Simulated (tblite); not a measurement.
Frequency calculation, with input and output: CH3BCuF2 (charge +1)

CH3BCuF2, charge +1, computed with GFN2-xTB harmonic vibrations, gas phase (tblite 0.8.0).

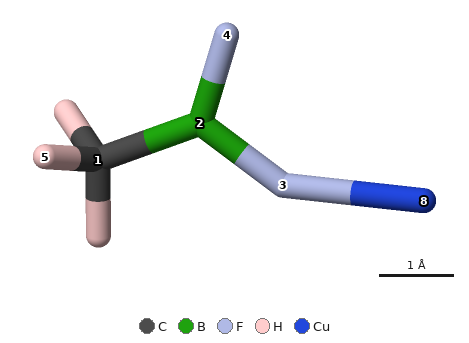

Fig. 1: The structure (stick view, seen at a tilt; atoms are numbered from 1 in the order of the input). Sticks mark near contacts. Bond lengths as drawn: B–C 1.54 Å, B–F 1.30 to 1.41 Å, Cu–F 1.97 Å and C–H 1.09 Å.

### Input
```
{"job": {"kind": "ir", "xc": "GFN2-xTB", "basis": "xTB"}, "charge": 1, "multiplicity": 1}
C     -0.706953    -0.172059    -0.107445
B      0.789227     0.150896     0.069915
F      1.779696    -0.843932     0.160050
F      1.365254     1.308924     0.169141
H     -1.272998     0.115870     0.780295
H     -0.903181    -1.222319    -0.296800
H     -1.147470     0.416059    -0.912365
Cu     3.681942    -1.294652     0.412383
```

The first line tells a small driver script what to run in tblite; the rest is the geometry in Å.

Run on 1 CPU thread, shared host.

Launch command:
```bash
OMP_NUM_THREADS=1 python <driver script> task.json out
```

### What the program printed
```
mode    cm-1     km/mol
  1      31.4      4.02
  2      40.2      6.85
  3      72.5      4.93
  4     182.0      9.80
  5     322.6      6.70
  6     387.8     17.22
  7     440.0     33.46
  8     695.3    111.31
  9     836.9    148.06
 10     867.7      2.69
 11    1018.8    457.00
 12    1361.9    104.82
 13    1379.2    346.29
 14    1405.6     15.72
 15    1430.6    122.46
 16    2991.4      7.46
 17    3027.7      9.58
 18    3077.6      0.96
ZPE 117.050  H(298)-E 138.527  G(298)-E 32.047 kJ/mol  S 357.13 J/(mol K)
```

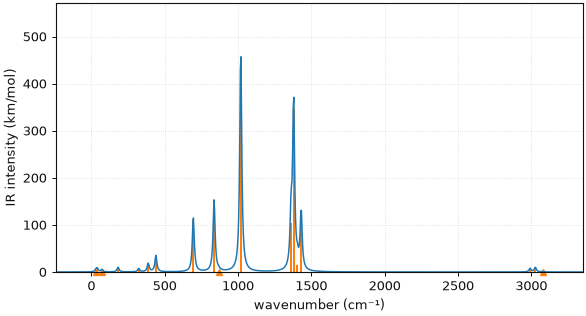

Fig. 2: Harmonic infrared spectrum, unscaled: sticks (degenerate modes added up, dark ones marked on the axis) with a Lorentzian envelope of 16 cm⁻¹ full width, scaled to the tallest stick. 18 modes from 31 to 3078 cm⁻¹, none imaginary. The strongest line is at 1019 cm⁻¹ (457 km/mol).

### Results in brief

- outcome: converged
- total energy: −487.1175 eV
- zero-point energy: 27.9760 kcal/mol
- peak memory: 0.38 GiB

Timing: the GFN2-xTB harmonic vibrations run behind this (8 atoms in its input) took 0.17 s of wall time on one thread of Arm Neoverse V1. The machine was shared, so the time is rough.
